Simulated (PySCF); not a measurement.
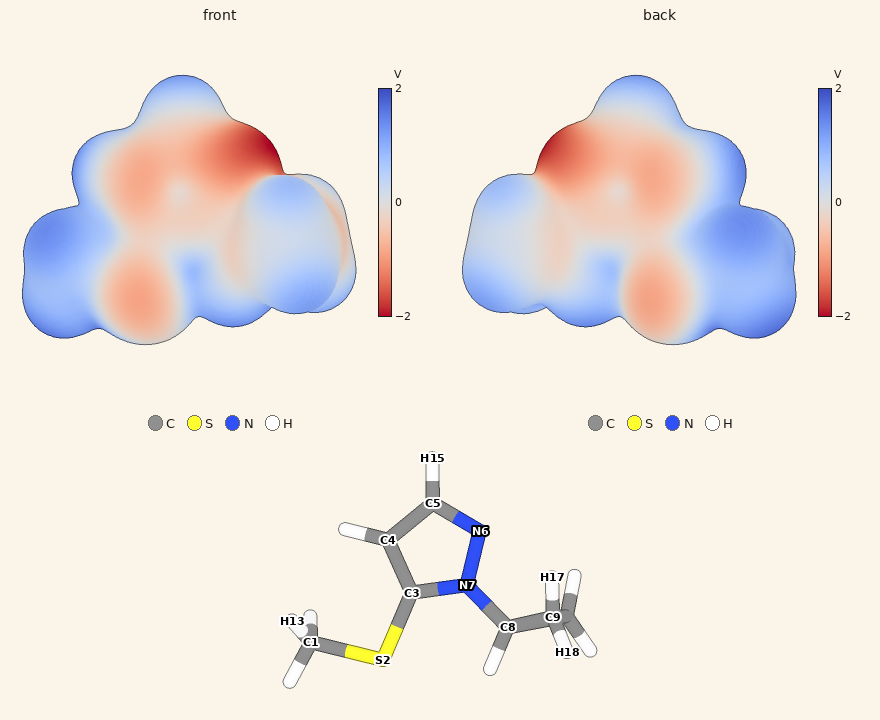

The picture shows: C₇H₁₀N₂S (SMILES CSc1ccnn1C1CC1). The electrostatic potential painted on the density surface at 0.004 e/bohr³, seen from the front and from behind; the colour scale runs from red (negative) to blue (positive). The bare structure is drawn below in the same view.

Geometry: GFN2-xTB.

Method: PBE0/pcSseg-1, SCF density, gas phase, non-relativistic (PySCF 2.14.0).

```json
{"atom": "C", "x (Å)": "3.3765", "y (Å)": "-0.7335", "z (Å)": "-0.5320"}
{"atom": "S", "x (Å)": "1.6438", "y (Å)": "-1.2608", "z (Å)": "-0.6224"}
{"atom": "C", "x (Å)": "0.8525", "y (Å)": "0.1801", "z (Å)": "-0.0182"}
{"atom": "C", "x (Å)": "1.3500", "y (Å)": "1.4054", "z (Å)": "0.3876"}
{"atom": "C", "x (Å)": "0.2133", "y (Å)": "2.1269", "z (Å)": "0.7649"}
{"atom": "N", "x (Å)": "-0.8836", "y (Å)": "1.4130", "z (Å)": "0.6037"}
{"atom": "N", "x (Å)": "-0.4908", "y (Å)": "0.2323", "z (Å)": "0.1287"}
{"atom": "C", "x (Å)": "-1.4265", "y (Å)": "-0.7932", "z (Å)": "-0.1708"}
{"atom": "C", "x (Å)": "-2.7639", "y (Å)": "-0.4032", "z (Å)": "-0.7268"}
{"atom": "C", "x (Å)": "-2.6569", "y (Å)": "-0.9113", "z (Å)": "0.6780"}
{"atom": "H", "x (Å)": "3.6157", "y (Å)": "-0.4499", "z (Å)": "0.4883"}
{"atom": "H", "x (Å)": "3.9704", "y (Å)": "-1.5919", "z (Å)": "-0.8297"}
{"atom": "H", "x (Å)": "3.5417", "y (Å)": "0.0927", "z (Å)": "-1.2171"}
{"atom": "H", "x (Å)": "2.3676", "y (Å)": "1.7343", "z (Å)": "0.4078"}
{"atom": "H", "x (Å)": "0.1582", "y (Å)": "3.1283", "z (Å)": "1.1429"}
{"atom": "H", "x (Å)": "-0.9363", "y (Å)": "-1.6884", "z (Å)": "-0.5315"}
{"atom": "H", "x (Å)": "-2.9428", "y (Å)": "0.6523", "z (Å)": "-0.8560"}
{"atom": "H", "x (Å)": "-3.2062", "y (Å)": "-1.0336", "z (Å)": "-1.4821"}
{"atom": "H", "x (Å)": "-2.7638", "y (Å)": "-0.1899", "z (Å)": "1.4724"}
{"atom": "H", "x (Å)": "-3.0241", "y (Å)": "-1.8988", "z (Å)": "0.9095"}
```

> Describe the electrostatic potential map.

The most negative region (about −1.9 V) lies over N6, the most positive (about +1.6 V) over H12. N6 is a likely acceptor of a hydrogen bond.

> How polar is the molecule by this calculation?

Its dipole moment is 2.21 D.

The PBE0/pcSseg-1 NMR shielding run behind this (20 atoms in its input) took 45 s of wall time on one thread of Intel Xeon Platinum 8488C, with a peak memory of 1.1 GiB. The host was shared, so the time is rough.
